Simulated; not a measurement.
# Amorphous As2Se3: valence band and core levels, part 2 of 7

How wide do site differences make the core lines of amorphous As2Se3?

DFT, PBE, plane-wave PAW, scalar-relativistic; PAW set soft_1.

So far: The structure; Relaxing the atoms.

## 3. Dynamics at 1600 K

A short run with the thermostat set to 1600 K, starting from rest and too brief to equilibrate, lets the random network rearrange; the cutoff and mesh are cut down, since only a plausible structure is wanted. It starts from the last accepted geometry of the run before, which hadn't met its force target.

Input file input.yaml:

```yaml
crystal:
  lattice:
    - [9.9238207262, 0.0, 0.0]
    - [0.0, 9.9238207262, 0.0]
    - [0.0, 0.0, 9.9238207262]
  atoms:
    - { symbol: As, position: [0.58499112, 0.93385444, 0.68705735] }
    - { symbol: As, position: [0.3376381, 0.20543771, 0.80354313] }
    - { symbol: As, position: [-0.02942576, 0.81324282, 0.87907896] }
    - { symbol: As, position: [0.53284971, 0.29116004, 0.28160081] }
    - { symbol: As, position: [0.23073724, 0.46532733, 0.4733311] }
    - { symbol: As, position: [0.66322228, 1.07334547, 0.23521556] }
    - { symbol: As, position: [0.11714006, 0.61470155, -0.03623907] }
    - { symbol: As, position: [0.87395009, 0.63784476, 0.54612413] }
    - { symbol: As, position: [0.57349091, 0.34235826, 0.02754544] }
    - { symbol: As, position: [0.35671241, -0.05643996, 0.83370128] }
    - { symbol: As, position: [0.65564506, 0.13744484, 0.55405314] }
    - { symbol: As, position: [0.63802835, 0.68173088, 0.65773891] }
    - { symbol: As, position: [0.12670432, 0.41812767, 0.24907423] }
    - { symbol: As, position: [0.80411872, 0.68945129, 0.23836162] }
    - { symbol: Se, position: [0.79508409, 0.84244327, 1.04423077] }
    - { symbol: Se, position: [0.06560578, 1.03780966, 0.47137722] }
    - { symbol: Se, position: [0.52361516, 0.36175271, 0.69611465] }
    - { symbol: Se, position: [-0.01288395, 0.40186206, -0.04398014] }
    - { symbol: Se, position: [0.39525009, 0.55536241, 0.8089071] }
    - { symbol: Se, position: [0.548679, 0.7043784, 0.25702943] }
    - { symbol: Se, position: [0.36280301, 0.90335409, 0.5899634] }
    - { symbol: Se, position: [0.45921487, 0.93452857, 0.22040432] }
    - { symbol: Se, position: [0.59761972, 0.65478238, 0.89904294] }
    - { symbol: Se, position: [0.11243512, 0.30157649, 0.7626883] }
    - { symbol: Se, position: [0.08727959, 0.03815476, 0.22859109] }
    - { symbol: Se, position: [0.24201102, 0.22018526, 0.52130718] }
    - { symbol: Se, position: [0.11037946, 0.62883734, 0.6191052] }
    - { symbol: Se, position: [0.85244537, 0.84934525, 0.42915205] }
    - { symbol: Se, position: [0.69902673, 0.13566801, -0.00639744] }
    - { symbol: Se, position: [0.1251782, -0.01771535, 0.96489359] }
    - { symbol: Se, position: [0.87457273, 0.14153682, 0.63436716] }
    - { symbol: Se, position: [0.88544153, 0.34713354, 0.2232623] }
    - { symbol: Se, position: [0.11522377, 0.66546688, 0.21112725] }
    - { symbol: Se, position: [0.72002611, 0.4103741, 0.39286129] }
    - { symbol: Se, position: [0.34449453, 0.25785432, 0.04192609] }
kpoints:
  mp_grid: { grid: [1, 1, 1] }
scf:
  occupations: { method: fermi_dirac, width: 0.1 }
  n_extra_bands: 23
hamiltonian:
  xc: pbe
  pseudopotentials: { kind: paw, paw: { folder: soft_1 } }
output:
  forces: true
basis:
  ecutwfc: 320
md:
  timestep: 2.5
  n_steps: 495
  ensemble: nvt_langevin
  temperature: 1600
  seed: 1
```

The run is started by

```bash
$ dft run input.yaml --threads 8 --pin off --max-ram 23552MiB --backend cpu --events-out ev --progress --plain --runs-dir out
```

Numbers of over 12 decimals in the logs are rounded to 6 here.

Output:

```text
Warning: md: disabling space-group detection — thermal motion breaks the input geometry's symmetry, so no spatial operation reduces the k-mesh or symmetrises the density; time reversal is kept, so that k and −k are solved as one point where they differ and the mesh holds both, and exact exchange and, on two spinor components, a DFT+U term hold to it where the run has them: on two components no moment then forms, and  [...]
[...]
Crystal: 35 atoms, lattice volume = 977.320 Å³
Basis set: ecut = 320 eV, 12797 PW (Γ), exchange–correlation on 120×120×120 points (8 copies of the dense FFT grid, shifted against one another)
Bands: 296, of which v1, the nominal top of the filled ones, is band 273 counted from 1 (272 counted from 0)
Symmetry: 1 space group operations
k-points: 1
[...]
SCF iter   1: F=—  HF=-182842.157827 eV  |F-HF|=—  |Δ(HF+E_count)|=         —  Δρ=3.54e-2  dr2=4.88e1  ethr=3.10e-3  ⟨swp⟩=5.0  Hψ=1044  notcnv=0
[...]
SCF iter  14: F=-182834.101684 eV  HF=-182834.101684 eV  |F-HF|=5.53e-9  |Δ(HF+E_count)|=   3.04e-8  Δρ=1.02e-6  dr2=1.49e-8  ethr=6.41e-12  ⟨swp⟩=4.0  Hψ=1111  notcnv=0
SCF 1 converged in 14 iterations: F = -182834.101684 eV  dr2 = 1.49e-8
[...]
md step     0: t =     0.00 fs  T =     0.0 K  F+E_penalty+E_count = -182834.10168377 eV  E_kin = 0.000000 eV  (14 SCF iters)
[...]
SCF iter   7: F=-182834.099694 eV  HF=-182834.099694 eV  |F-HF|=2.21e-9  |Δ(HF+E_count)|=   1.64e-8  Δρ=6.76e-7  dr2=8.75e-9  ethr=6.41e-12  ⟨swp⟩=5.0  Hψ=1120  notcnv=0
SCF 2 converged in 7 iterations: F = -182834.099694 eV  dr2 = 8.75e-9
md step     1: t =     2.50 fs  T =    77.3 K  F+E_penalty+E_count = -182834.09969400 eV  E_kin = 0.349778 eV  (7 SCF iters)
[...]
SCF iter   8: F=-182834.093012 eV  HF=-182834.093012 eV  |F-HF|=6.81e-9  |Δ(HF+E_count)|=   2.72e-8  Δρ=6.37e-7  dr2=1.44e-8  ethr=6.41e-12  ⟨swp⟩=5.0  Hψ=1024  notcnv=0
SCF 3 converged in 8 iterations: F = -182834.093012 eV  dr2 = 1.44e-8
md step     2: t =     5.00 fs  T =   164.7 K  F+E_penalty+E_count = -182834.09301224 eV  E_kin = 0.745345 eV  (8 SCF iters)
[... from here on, the SCF cycles and remarks between the steps are left out ...]
md step     3: t =     7.50 fs  T =   246.8 K  F+E_penalty+E_count = -182834.07870509 eV  E_kin = 1.116507 eV  (8 SCF iters)
md step     4: t =    10.00 fs  T =   300.8 K  F+E_penalty+E_count = -182834.05537712 eV  E_kin = 1.360824 eV  (8 SCF iters)
md step     5: t =    12.50 fs  T =   301.5 K  F+E_penalty+E_count = -182834.02524964 eV  E_kin = 1.364117 eV  (7 SCF iters)
md step     6: t =    15.00 fs  T =   400.2 K  F+E_penalty+E_count = -182833.98523832 eV  E_kin = 1.810741 eV  (7 SCF iters)
md step     7: t =    17.50 fs  T =   449.4 K  F+E_penalty+E_count = -182833.92878324 eV  E_kin = 2.032952 eV  (7 SCF iters)
md step     8: t =    20.00 fs  T =   472.0 K  F+E_penalty+E_count = -182833.85601278 eV  E_kin = 2.135298 eV  (6 SCF iters)
md step     9: t =    22.50 fs  T =   496.3 K  F+E_penalty+E_count = -182833.77120984 eV  E_kin = 2.245523 eV  (7 SCF iters)
md step    10: t =    25.00 fs  T =   440.2 K  F+E_penalty+E_count = -182833.68398619 eV  E_kin = 1.991420 eV  (9 SCF iters)
md step    11: t =    27.50 fs  T =   450.8 K  F+E_penalty+E_count = -182833.59742234 eV  E_kin = 2.039463 eV  (7 SCF iters)
md step    12: t =    30.00 fs  T =   489.2 K  F+E_penalty+E_count = -182833.50814407 eV  E_kin = 2.213299 eV  (6 SCF iters)
md step    13: t =    32.50 fs  T =   518.3 K  F+E_penalty+E_count = -182833.42115455 eV  E_kin = 2.344768 eV  (7 SCF iters)
md step    14: t =    35.00 fs  T =   523.0 K  F+E_penalty+E_count = -182833.34199969 eV  E_kin = 2.365937 eV  (7 SCF iters)
md step    15: t =    37.50 fs  T =   503.5 K  F+E_penalty+E_count = -182833.27067661 eV  E_kin = 2.277732 eV  (7 SCF iters)
md step    16: t =    40.00 fs  T =   531.9 K  F+E_penalty+E_count = -182833.20307118 eV  E_kin = 2.406292 eV  (7 SCF iters)
md step    17: t =    42.50 fs  T =   573.1 K  F+E_penalty+E_count = -182833.12719594 eV  E_kin = 2.592903 eV  (7 SCF iters)
md step    18: t =    45.00 fs  T =   649.8 K  F+E_penalty+E_count = -182833.04404900 eV  E_kin = 2.939906 eV  (8 SCF iters)
md step    19: t =    47.50 fs  T =   658.4 K  F+E_penalty+E_count = -182832.94633737 eV  E_kin = 2.978584 eV  (8 SCF iters)
md step    20: t =    50.00 fs  T =   657.1 K  F+E_penalty+E_count = -182832.83809844 eV  E_kin = 2.972567 eV  (9 SCF iters)
md step    21: t =    52.50 fs  T =   669.8 K  F+E_penalty+E_count = -182832.72983489 eV  E_kin = 3.030132 eV  (7 SCF iters)
md step    22: t =    55.00 fs  T =   635.7 K  F+E_penalty+E_count = -182832.62163890 eV  E_kin = 2.875898 eV  (7 SCF iters)
md step    23: t =    57.50 fs  T =   732.4 K  F+E_penalty+E_count = -182832.51481549 eV  E_kin = 3.313378 eV  (7 SCF iters)
md step    24: t =    60.00 fs  T =   774.5 K  F+E_penalty+E_count = -182832.40474485 eV  E_kin = 3.503881 eV  (7 SCF iters)
md step    25: t =    62.50 fs  T =   749.3 K  F+E_penalty+E_count = -182832.30516126 eV  E_kin = 3.389996 eV  (8 SCF iters)
md step    26: t =    65.00 fs  T =   823.9 K  F+E_penalty+E_count = -182832.21574489 eV  E_kin = 3.727601 eV  (7 SCF iters)
md step    27: t =    67.50 fs  T =   837.5 K  F+E_penalty+E_count = -182832.11484198 eV  E_kin = 3.789159 eV  (7 SCF iters)
md step    28: t =    70.00 fs  T =   805.6 K  F+E_penalty+E_count = -182831.99781774 eV  E_kin = 3.644667 eV  (7 SCF iters)
md step    29: t =    72.50 fs  T =   811.2 K  F+E_penalty+E_count = -182831.86898439 eV  E_kin = 3.669898 eV  (7 SCF iters)
md step    30: t =    75.00 fs  T =   878.6 K  F+E_penalty+E_count = -182831.73109147 eV  E_kin = 3.975084 eV  (9 SCF iters)
md step    31: t =    77.50 fs  T =   836.7 K  F+E_penalty+E_count = -182831.58975074 eV  E_kin = 3.785277 eV  (7 SCF iters)
md step    32: t =    80.00 fs  T =   889.6 K  F+E_penalty+E_count = -182831.45142521 eV  E_kin = 4.024697 eV  (7 SCF iters)
md step    33: t =    82.50 fs  T =   911.3 K  F+E_penalty+E_count = -182831.31771005 eV  E_kin = 4.122961 eV  (7 SCF iters)
md step    34: t =    85.00 fs  T =   918.6 K  F+E_penalty+E_count = -182831.18836454 eV  E_kin = 4.155883 eV  (7 SCF iters)
md step    35: t =    87.50 fs  T =   934.3 K  F+E_penalty+E_count = -182831.04923232 eV  E_kin = 4.227003 eV  (6 SCF iters)
md step    36: t =    90.00 fs  T =   990.6 K  F+E_penalty+E_count = -182830.90089923 eV  E_kin = 4.481489 eV  (7 SCF iters)
md step    37: t =    92.50 fs  T =  1062.5 K  F+E_penalty+E_count = -182830.74280011 eV  E_kin = 4.806875 eV  (7 SCF iters)
md step    38: t =    95.00 fs  T =   931.0 K  F+E_penalty+E_count = -182830.58127216 eV  E_kin = 4.212124 eV  (7 SCF iters)
md step    39: t =    97.50 fs  T =   913.0 K  F+E_penalty+E_count = -182830.42241722 eV  E_kin = 4.130403 eV  (7 SCF iters)
[...]
md step    68: t =   170.00 fs  T =  1513.5 K  F+E_penalty+E_count = -182829.46739255 eV  E_kin = 6.847268 eV  (6 SCF iters)
md step    69: t =   172.50 fs  T =  1574.5 K  F+E_penalty+E_count = -182829.26870410 eV  E_kin = 7.123216 eV  (7 SCF iters)
md step    70: t =   175.00 fs  T =  1410.7 K  F+E_penalty+E_count = -182829.06998052 eV  E_kin = 6.382026 eV  (9 SCF iters)
md step    71: t =   177.50 fs  T =  1373.1 K  F+E_penalty+E_count = -182828.88707785 eV  E_kin = 6.211963 eV  (6 SCF iters)
md step    72: t =   180.00 fs  T =  1385.3 K  F+E_penalty+E_count = -182828.74693350 eV  E_kin = 6.267311 eV  (6 SCF iters)
md step    73: t =   182.50 fs  T =  1365.2 K  F+E_penalty+E_count = -182828.68531325 eV  E_kin = 6.176116 eV  (6 SCF iters)
md step    74: t =   185.00 fs  T =  1360.8 K  F+E_penalty+E_count = -182828.69345384 eV  E_kin = 6.156438 eV  (6 SCF iters)
md step    75: t =   187.50 fs  T =  1360.2 K  F+E_penalty+E_count = -182828.72395678 eV  E_kin = 6.153855 eV  (7 SCF iters)
md step    76: t =   190.00 fs  T =  1316.7 K  F+E_penalty+E_count = -182828.76883456 eV  E_kin = 5.956851 eV  (7 SCF iters)
md step    77: t =   192.50 fs  T =  1231.4 K  F+E_penalty+E_count = -182828.86012601 eV  E_kin = 5.570845 eV  (6 SCF iters)
md step    78: t =   195.00 fs  T =  1202.1 K  F+E_penalty+E_count = -182828.96833526 eV  E_kin = 5.438586 eV  (7 SCF iters)
SCF iter   1: F=—  HF=-182829.069182 eV  |F-HF|=—  |Δ(HF+E_count)|=         —  Δρ=1.94e-4  dr2=4.22e-4  ethr=7.01e-7  ⟨swp⟩=5.0  Hψ=1034  notcnv=0
[...]
SCF iter   6: F=-182829.069046 eV  HF=-182829.069046 eV  |F-HF|=1.20e-8  |Δ(HF+E_count)|=   1.09e-8  Δρ=8.23e-7  dr2=1.66e-8  ethr=6.41e-12  ⟨swp⟩=5.0  Hψ=1123  notcnv=0
SCF 80 converged in 6 iterations: F = -182829.069046 eV  dr2 = 1.66e-8
md step    79: t =   197.50 fs  T =  1258.3 K  F+E_penalty+E_count = -182829.06904553 eV  E_kin = 5.692560 eV  (6 SCF iters)
[...]
SCF iter   8: F=-182829.161097 eV  HF=-182829.161097 eV  |F-HF|=1.4
```

Wall time 21 min (8 threads of Arm Neoverse V1, shared host); peak memory 1 GiB.

The trajectory, sampled:

```
time (fs)  T (K)  potential (meV/atom)
      0.0      0                   0.0
     82.5    911                  79.5
    165.0   1570                 124.5
    247.5   1369                 168.2
    330.0   1593                 206.9
    412.5   1252                 210.7
    495.0   1524                 201.1
    577.5   1264                 193.0
    660.0   1226                 199.0
    742.5   1329                 203.4
    825.0   1333                 237.1
    907.5   1210                 251.6
    990.0   1400                 230.3
   1072.5   1973                 194.8
   1155.0   1496                 192.3
   1237.5   1308                 262.2
```

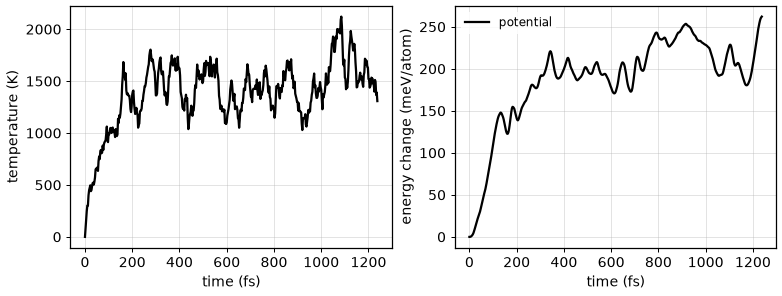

Temperature and energies against time.

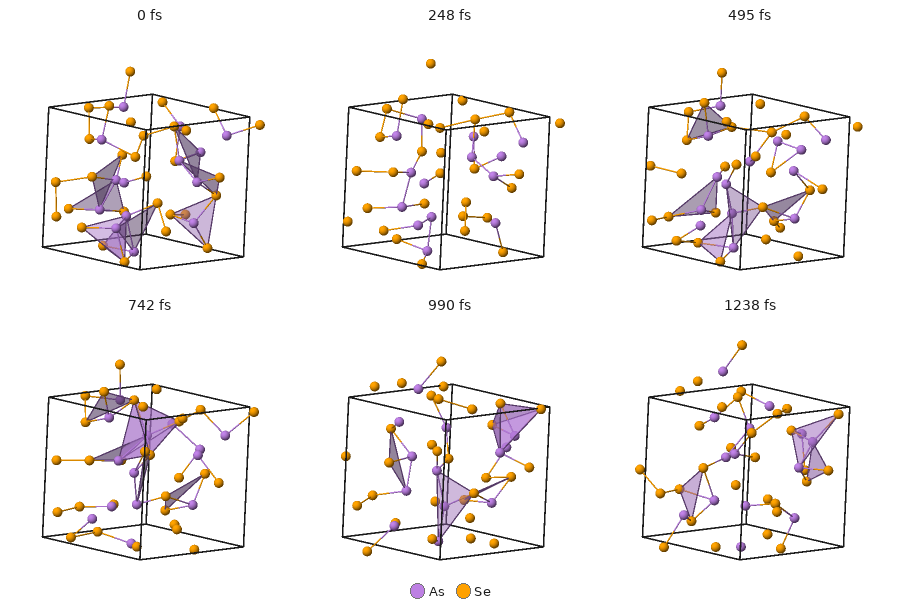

6 frames of the run. Bonds to atoms that aren't drawn are left out.

Mean square displacement at the end: As 2.8 Å², Se 2.9 Å².

Positions (Å) and forces (eV/Å) at 1237.5 fs:

```xyz
35
Lattice="9.924 0.000 0.000 0.000 9.924 0.000 0.000 0.000 9.924" Properties=species:S:1:pos:R:3:forces:R:3 pbc="T T T"
As    4.079   11.007    6.970    0.411    0.091    0.159
As    3.063    3.505    8.664   -0.662   -0.176   -0.389
As   -2.174    8.581    7.217   -0.190    0.650    0.325
As    6.229    3.831    2.873   -0.728    0.695   -0.538
As    2.607    5.196    5.602   -0.947    0.190    1.515
As    4.328    9.688    2.281    0.528    0.088   -0.887
As    0.424    6.637    1.281    1.490    0.596   -0.099
As    8.422    6.727    5.671   -0.506   -0.531   -0.160
As    6.135    3.667   -0.036   -0.169   -0.532    1.550
As    1.718    0.105    8.644    1.085    0.042    0.743
As    6.217    2.600    6.666    0.336    0.607   -0.096
As    3.781    6.232    7.753    0.905   -0.103   -0.930
As    3.036    3.867    2.734   -0.455   -1.160    0.171
As    7.970    6.952    2.004   -0.925   -0.019    0.556
Se    7.171    6.526    9.668   -0.262    0.825    0.122
Se   -0.378    9.755    4.746   -0.935    0.498    1.175
Se    5.839    4.925    6.150   -0.341   -0.775    0.510
Se   -1.467    4.391   -0.203    0.082   -0.740   -0.647
Se    3.115    5.600    9.921   -0.223    0.251    0.502
Se    5.474    6.679    2.960    0.184   -0.670   -0.183
Se    4.702   10.861    4.506    0.978   -0.194    0.088
Se    3.513    8.679   -0.042   -0.671    0.518    0.007
Se    5.322    8.810    7.604    0.527   -0.387   -0.444
Se    0.958    4.082    7.676    0.284   -0.141   -0.819
Se    1.205    0.379    3.254    0.262   -0.013   -1.229
Se    3.044    2.654    5.145   -0.118    0.170   -0.219
Se    0.764    7.408    5.771    0.349   -0.226    0.087
Se    7.217    8.691    4.310    0.362   -0.218    0.199
Se    6.394    0.992    0.243    0.203    1.412   -0.017
Se   -0.113   -0.934    9.475   -0.710   -1.023    0.410
Se    8.259    2.188    8.523    0.276   -1.032   -0.122
Se   10.546    2.767    3.243   -0.402    0.671   -0.266
Se    2.050    6.804    3.396   -0.660   -0.027   -0.631
Se    8.415    4.616    3.315    0.221    0.214    0.041
Se    3.073    1.718    1.468    0.418    0.448   -0.481
```

The pair distribution g(r) has structure finer than the step of the table below, so its rows give means over 0.25 Å, whole bins alone (the curve runs from 0.0375 to 5.96 Å). Peaks (Å: height): Se–Se 2.438: 1.48, 3.487: 1.88, 3.637: 2.22, 4.162: 1.87, 4.612: 1.74, 5.287: 1.35, 5.737: 1.48; Se–As 2.362: 3.08, 2.587: 2.57, 2.888: 1.80, 3.263: 1.78, 3.938: 1.76, 4.237: 1.40, 5.438: 1.54; As–As 2.513: 1.89, 2.662: 3.17, 3.188: 1.56, 3.637: 1.60, 4.463: 1.86, 5.137: 1.65, 5.887: 1.64.

From the last frames. Table of pair distribution g(r) by r; means over each step:

```
r (Å)  Se–Se  Se–As  As–As
 2.00      0      0      0
 2.25  0.325  0.687      0
 2.50   1.02   2.50   1.07
 2.75  0.788   1.79   1.07
 3.00  0.676   1.20   1.18
 3.25  0.787   1.21  0.931
 3.50   1.44  0.973  0.825
 3.75   1.29  0.878  0.582
 4.00  0.797   1.27  0.714
 4.25   1.13  0.926   1.12
 4.50  0.938  0.880   1.64
 4.75  0.671  0.819   1.02
 5.00  0.856  0.875  0.833
 5.25   1.23  0.815   1.08
 5.50   1.09   1.33  0.748
 5.75   1.26  0.974  0.906
```

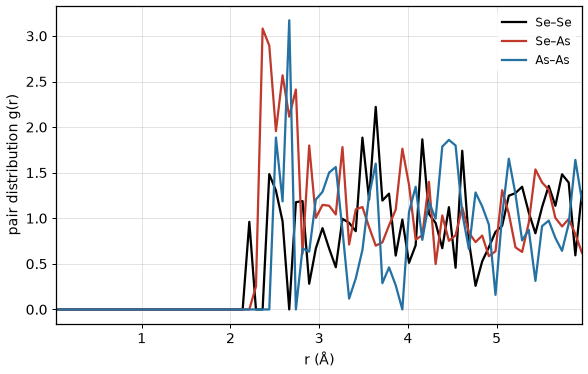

Pair distribution g(r), plotted against r.

Beyond half the shortest lattice vector, 5.0 Å, g(r) counts periodic images.

Numbers from this step:

| Property | Result |
| --- | --- |
| free energy | -182824.9261 eV |
| energy at zero smearing | -182824.5793 eV |
| smearing term TS | 0.6936 eV |
| Fermi energy | 6.435 eV |
| gap by band count | 0.06182 eV |
| symmetry operations | 1 |

(Continued in part 3 of 7.)

[Logs are printed without paths, hosts, clocks, repeated set-up lines and the standing remarks that a program may print on its own settings, such as how far it seeks lower states.]

[Hosts, paths, dates, database ids (printed as entryN), source tags and the programs' standing remarks are cut or masked in the printed files.]

[Maps of the electrostatic potential energy from the program leave out the sawtooth potential of an applied field or a dipole correction, so their vacuum need not be flat; work functions include it.]
